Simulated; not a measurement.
## Run report: ZrS2, single-point calculation

- system: ZrS2 (slab, 6 atoms in the cell)
- method: DFT, PBE, dispersion d3bj, plane waves, PAW, PAW set soft_1, Ueff = 8 eV on Zr d, no spin polarisation

Figures and captions count atoms from 1; the log counts them from 0 in places.

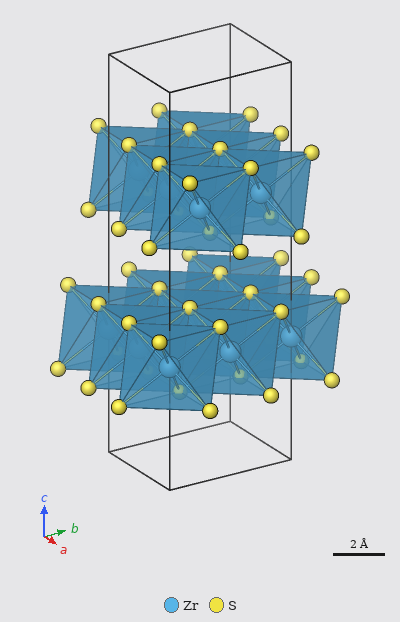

Fig. 1: The structure (polyhedral view of the 2 × 2 repeat of the cell, with the vacuum cut short, seen slightly off an axis; polyhedra are completed across the faces of the cell). An atom can appear more than once, as a periodic image.

### Summary

```csv
quantity,value
outcome,converged
electrons treated,48
free energy,−11973.1956 eV
Fermi energy,1.759 eV
gap on the k-point mesh,2.72 eV
largest force (length of the vector),0.561 eV/Å
hardware,"1 thread of Arm Neoverse V2, 24 GiB of memory available, shared host"
wall time,48 s
peak memory,0.81 GiB
```

Settings chosen away from the usual ones: hamiltonian.hubbard set to {"sites": [{"species": "Zr", "l": "d", "u_eff": 8.0}], "double_counting": "fll"}; kpoints.mp_grid.grid set to [14, 14, 1] (from [9, 9, 1]); basis.ecutwfc removed.

### Input file
```yaml
crystal:
  lattice:
    - [3.6492443529, 0.0, 0.0]
    - [-1.8246221765, 3.1603383142, 0.0]
    - [0.0, 0.0, 23.334616013]
  atoms:
    - { symbol: Zr, position: [0.0, 0.0, 0.2553490502] }
    - { symbol: S, position: [0.3333333333, 0.6666666666, 0.317636168] }
    - { symbol: S, position: [0.6666666667, 0.3333333334, 0.1928465417] }
    - { symbol: Zr, position: [0.0, 0.5, 0.516176185] }
    - { symbol: S, position: [0.3333333333, 1.1666666666, 0.5786778871] }
    - { symbol: S, position: [0.6666666667, 0.8333333334, 0.4538886947] }
kpoints:
  mp_grid: { grid: [14, 14, 1] }
hamiltonian:
  xc: pbe
  pseudopotentials: { kind: paw, paw: { folder: soft_1 } }
  dispersion: d3bj
  hubbard: { sites: [{ species: Zr, l: d, u_eff: 8.0 }], double_counting: fll }
scf:
  occupations: { method: gaussian, width: 0.05 }
output:
  forces: true
  eigenvalues: true
efield:
  axis: 3
  dipole_correction: true
  ramp_width: 0.04
```

Run as:
```bash
dft run input.yaml --threads 1 --pin off --max-ram 3072MiB --backend cpu --events-out ev --progress --plain --runs-dir out
```

### Output
```
Zr: projections on atomic orbitals take those of the free atom [Ar 3d10] 4s2 4p6 4d2 5s2, of charge +0.00 (hamiltonian.pseudopotentials.projection_atoms); the dataset's partial waves leave at most 4.1e-6 of an orbital's norm unspanned inside its sphere
S: projections on atomic orbitals take those of the free atom [Ne] 3s2 3p4, of charge +0.00 (hamiltonian.pseudopotentials.projection_atoms); the dataset's partial waves leave at most 1.5e-7 of an orbital's norm unspanned inside its sphere
Engine: dft, aarch64-unknown-linux-gnu
Pseudopotentials: kind: paw
Pseudopotential: Zr, paw, valence charge 12, recommended cutoff 420 eV (normal), [file]
Pseudopotential: S, paw, valence charge 6, recommended cutoff 420 eV (normal), [file]
Functional definition: PBE
  parameter kappa = 0.804
  parameter beta = 0.06672455060314922
  exchange = pbe_x(kappa = kappa, mu = beta*pi^2/3)
  correlation = pbe_c(beta = beta)
Crystal: 6 atoms, lattice volume = 269.115 Å³
Basis set: ecut = 420 eV, 5189 PW (Γ), exchange–correlation on 50×50×320 points (8 copies of the dense FFT grid, shifted against one another)
Bands: 30, of which v1, the nominal top of the filled ones, is band 24 counted from 1 (23 counted from 0)
Symmetry: 2 space group operations
k-points: 57 of 196 (time reversal used)
Non-local potential: Zr, projectors of the file, l = 0: 3, l = 1: 2, l = 2: 2, l = 3: 1
Non-local potential: S, projectors of the file, l = 0: 2, l = 1: 2, l = 2: 1
PAW form: soft (Blöchl's): semilocal exchange-correlation on the pseudo side does not see the compensation charge
PAW one-centre angular grid: Zr, 590 points (default); XC on 64 Gauss nodes
PAW one-centre angular grid: S, 110 points (default); XC on 64 Gauss nodes
Initial density: superposition of atomic densities (neutral atoms: chi_scale 0, normalization atom)
Initial wavefunctions: pseudopotential atomic-orbital guess
Functional: x = pbe(κ = 0.804, μ = 0.2195149727645171), c = pbe(β = 0.06672455060314922)
SCF iter   1: F=—  HF=-11976.572458 eV  |F-HF|=—  |Δ(HF+E_count)|=         —  Δρ=5.16e-2  dr2=1.36e1  ethr=3.10e-3  p=0.000 e·Å  D=3.75e-8 V/Å  ΔV_dip=-0.00 eV  dr2_dipole=1.13e-7  V_vac-E_F(+/−)=6.29/6.29 eV  ⟨swp⟩=11.1  Hψ=10674  notcnv=0
efield: sawtooth ramp at fractional position 0.8658 (placed from the atoms, in the widest stretch of the axis that holds none; the zero of the levels goes with the place), width 0.0400; the density the first Hamiltonian is built on has a dipole p = 0.000 e·Å; the dipole correction subtracts the counter field D = 3.75e-8 V/Å, which shifts the + side's vacuum level by -0.00 eV against the − side's; the planar-averaged density in the ramp window peaks in size at 5.7e-8 e/Å³
preconditioner: auto → Resta (q_TF=auto, 2.047 Å⁻¹)  ε∞=2.7  [insulator: Δε(μ)=3.728 eV  Ē_g=9.682 eV  σ=0.050 eV  W_gap=1.00  n_scr=32 (ndim 8)  ℏωp=12.8 eV  f_vac=0.466  D(μ)=0.00/eV (n_scr^D=0)  ε∞_Penn≈2.7  vacuum switching on, ρ_ref=6.8e-3 e/Å³]
SCF iter   2: F=—  HF=-11972.684797 eV  |F-HF|=—  |Δ(HF+E_count)|=    3.89e0  Δρ=1.92e-2  dr2=9.44e-1  ethr=3.10e-3  p=0.000 e·Å  D=7.71e-5 V/Å  ΔV_dip=-0.00 eV  dr2_dipole=1.11e-7  V_vac-E_F(+/−)=6.14/6.14 eV  ⟨swp⟩=5.5  Hψ=5201  notcnv=0  defer=106
SCF iter   3: F=—  HF=-11972.936718 eV  |F-HF|=—  |Δ(HF+E_count)|=   2.52e-1  Δρ=9.75e-3  dr2=1.51e-1  ethr=1.97e-3  p=-0.000 e·Å  D=-1.46e-5 V/Å  ΔV_dip=0.00 eV  dr2_dipole=4.10e-8  V_vac-E_F(+/−)=5.71/5.71 eV  ⟨swp⟩=3.4  Hψ=2924  notcnv=0  defer=106
SCF iter   4: F=—  HF=-11973.176788 eV  |F-HF|=—  |Δ(HF+E_count)|=   2.40e-1  Δρ=3.27e-3  dr2=5.10e-2  ethr=3.15e-4  p=0.000 e·Å  D=1.45e-4 V/Å  ΔV_dip=-0.00 eV  dr2_dipole=8.71e-7  V_vac-E_F(+/−)=5.50/5.51 eV  ⟨swp⟩=5.8  Hψ=3965  notcnv=0  defer=109
SCF iter   5: F=—  HF=-11973.195609 eV  |F-HF|=—  |Δ(HF+E_count)|=   1.88e-2  Δρ=6.66e-4  dr2=4.27e-3  ethr=1.06e-4  p=-0.000 e·Å  D=-2.14e-4 V/Å  ΔV_dip=0.00 eV  dr2_dipole=2.34e-6  V_vac-E_F(+/−)=5.25/5.24 eV  ⟨swp⟩=5.4  Hψ=3621  notcnv=0  defer=108
SCF iter   6: F=—  HF=-11973.196111 eV  |F-HF|=—  |Δ(HF+E_count)|=   5.02e-4  Δρ=4.84e-4  dr2=4.00e-3  ethr=8.90e-6  p=0.000 e·Å  D=2.86e-4 V/Å  ΔV_dip=-0.01 eV  dr2_dipole=3.74e-6  V_vac-E_F(+/−)=5.29/5.29 eV  ⟨swp⟩=3.1  Hψ=3085  notcnv=0  defer=106
SCF iter   7: F=—  HF=-11973.195557 eV  |F-HF|=—  |Δ(HF+E_count)|=   5.54e-4  Δρ=1.03e-4  dr2=3.55e-5  ethr=8.34e-6  p=0.000 e·Å  D=7.33e-6 V/Å  ΔV_dip=-0.00 eV  dr2_dipole=1.06e-9  V_vac-E_F(+/−)=5.27/5.27 eV  ⟨swp⟩=2.0  Hψ=2132  notcnv=0  defer=106
SCF iter   8: F=—  HF=-11973.195626 eV  |F-HF|=—  |Δ(HF+E_count)|=   6.98e-5  Δρ=2.72e-5  dr2=2.89e-6  ethr=7.39e-8  p=0.000 e·Å  D=8.45e-6 V/Å  ΔV_dip=-0.00 eV  dr2_dipole=4.46e-10  V_vac-E_F(+/−)=5.26/5.26 eV  ⟨swp⟩=3.6  Hψ=3930  notcnv=0  defer=106
SCF iter   9: F=—  HF=-11973.195626 eV  |F-HF|=—  |Δ(HF+E_count)|=   6.97e-9  Δρ=7.60e-6  dr2=2.45e-7  ethr=6.02e-9  p=-0.000 e·Å  D=-8.32e-6 V/Å  ΔV_dip=0.00 eV  dr2_dipole=8.07e-9  V_vac-E_F(+/−)=5.27/5.27 eV  ⟨swp⟩=2.6  Hψ=2891  notcnv=0  defer=106
SCF iter  10: F=-11973.195626 eV  HF=-11973.195626 eV  |F-HF|=5.49e-8  |Δ(HF+E_count)|=   1.01e-8  Δρ=2.30e-6  dr2=5.18e-8  ethr=2.08e-10  p=0.000 e·Å  D=2.21e-5 V/Å  ΔV_dip=-0.00 eV  dr2_dipole=1.61e-8  V_vac-E_F(+/−)=5.27/5.27 eV  ⟨swp⟩=17.9  Hψ=11265  notcnv=0
SCF 1 converged in 10 iterations: F = -11973.195626 eV  dr2 = 5.18e-8
  greatest PAW one-centre occupation: 0.997 electrons in one spin orbital (limit 2), on the Zr atom at site 3 (counted from 0), in its partial waves of l = 0
```

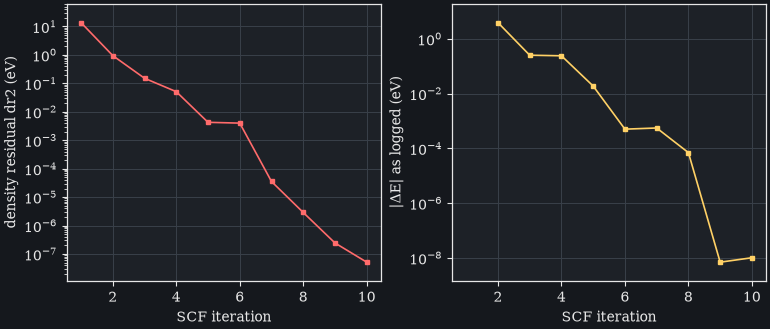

Fig. 2: Convergence of the self-consistent field: density residual dr2 and size of the energy change against the SCF iteration. The residual falls at every step.

```
SCF converged after 10 iterations
Free energy (F): -11973.195626 eV
Harris-Foulkes:  -11973.195626 eV  (|F-HF|=5.49e-8)
Internal energy: -11973.195626 eV  (E = F + TS)
E sigma→0 (E₀):  -11973.195626 eV
Fermi energy:    1.759169 eV
Dipole field:    D = -0.000125 V/Å  (p = -0.000186 e·Å, saw-weighted, corrected)
Work function:   Φ+ = 5.2670 eV   Φ− = 5.2641 eV
Levels:          The Fermi level and band energies are counted from a zero that moves with the ramp; work functions are not
--- Per-component energies (eV) ---
  E_band       = -663.523804
  E_kinetic    = 1058.084584
  E_local      = -21379.376909  (includes V_loc(G=0)·N_el)
  E_nonlocal   = 280.795744
  E_hartree    = 10147.937189
  E_xc         = -669.314251
  E_vxc        = -701.417050  (∫ρ·V_xc dr)
  E_hubbard    = 12.254050  (on-site DFT+U / exact-exchange correction)
  E_vhub       = 7.005206  (the Hubbard potential's part of the band-sum identity)
  E_paw        = -8359.857195  (= ΣΔE_a)
  E_vpaw       = -224.499169  (= ΣTr[D̂ρ^β])
  E_aug_tail   = -0.000047  (compensation charges beyond the density's cutoff)
  E_efield     = 0.000000  (sawtooth field / dipole correction)
  E_vefield    = 0.000000  (∫n·V_field dr)
  E_ewald      = 6938.014696
  E_disp       = -1.733488  (pairwise vdW)
  E_smearing   = -0.000000  (= −TS)
  E_closure    = 0.000000  (closes the sum)
  Σ components = -11973.195626   (vs F -11973.195626, Δ=0.00e0)
--- Forces (eV/Å), atoms counted from 1 ---
  atom   1  Zr    -0.00016607    -0.00009588    -0.02301570
  atom   2  S     -0.05864575    -0.03385914     0.51599500
  atom   3  S     -0.00693546    -0.00400419    -0.56069171
  atom   4  Zr     0.00016625     0.00009599     0.02249862
  atom   5  S      0.00693592     0.00400446     0.56106640
  atom   6  S      0.05864419     0.03385824    -0.51575206
  max |Σ_I F_I| component: 1.01e-4 eV/Å
--- Band table (eV; the first three rows and the last of 57) ---
  k-point 0: bands = ["-49.9649", "-49.9636", "-27.9415", "-27.9413", "-27.8058", "-27.8056", "-27.8025", "-27.8023", "-12.1871", "-12.0783", "-10.9355", "-10.7835", "-3.1539", "-2.5803", "-2.1561", "-2.1495", "-2.1449", "-2.1438", "-0.8009", "0.0319", "0.3558", "0.3713", "0.3946", "0.4009", "3.9168", "3.9178", "3.9214", "3.9242", "4.2984", "4.5474"]
  k-point 1: bands = ["-49.9647", "-49.9635", "-27.9386", "-27.9384", "-27.8156", "-27.8154", "-27.8073", "-27.8071", "-12.1324", "-12.0237", "-10.9276", "-10.7808", "-3.1125", "-2.5533", "-2.2961", "-2.2213", "-2.1301", "-2.1290", "-0.6321", "0.0245", "0.1151", "0.1841", "0.2969", "0.3135", "3.8987", "3.9055", "4.0546", "4.0549", "4.3608", "4.6298"]
  k-point 2: bands = ["-49.9638", "-49.9629", "-27.9308", "-27.9305", "-27.8492", "-27.8490", "-27.8150", "-27.8147", "-11.9757", "-11.8669", "-10.9104", "-10.7769", "-3.0131", "-2.5606", "-2.5176", "-2.3031", "-2.0831", "-2.0816", "-0.6153", "-0.5078", "-0.3311", "0.0806", "0.0951", "0.3353", "3.7902", "3.8092", "4.4003", "4.4013", "4.5301", "4.7274"]
  k-point 56: bands = ["-49.9428", "-49.9425", "-28.0558", "-28.0555", "-27.8887", "-27.8885", "-27.8580", "-27.8578", "-11.0699", "-11.0016", "-10.6913", "-10.6233", "-3.6063", "-3.5585", "-2.6358", "-2.4333", "-1.9550", "-1.9027", "-1.7505", "-1.5293", "-1.0282", "-0.6777", "-0.5926", "-0.4520", "3.1174", "3.3334", "5.0781", "5.1553", "5.6404", "5.6724"]
Occupation matrices written to [file]
```

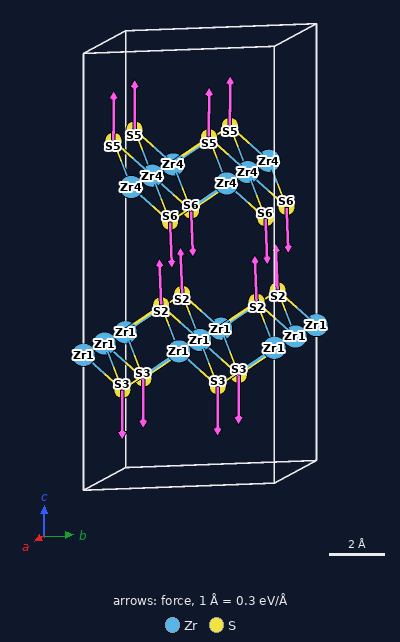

Fig. 3: Forces on the atoms as pink arrows (ball-and-stick view of the 2 × 2 repeat of the cell, with the vacuum cut short, seen slightly off an axis; atoms are numbered from 1 in the order of the input); the smallest are left out. The largest act on S3, S5 (0.56 eV/Å); S2, S6 (0.52 eV/Å). The geometry is not a stationary point of this energy.

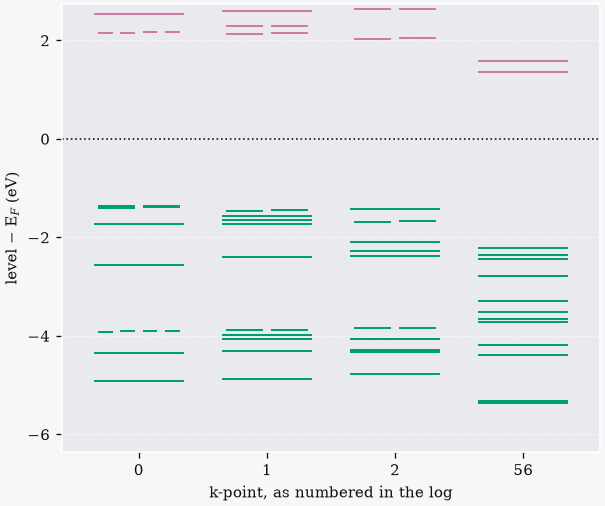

Fig. 4: Kohn–Sham levels near the Fermi level (dotted) at the few k-points that the log prints; levels within 0.02 eV of each other stand side by side. Among these points the highest filled and lowest empty levels are 2.72 eV apart, which is the gap on the mesh.
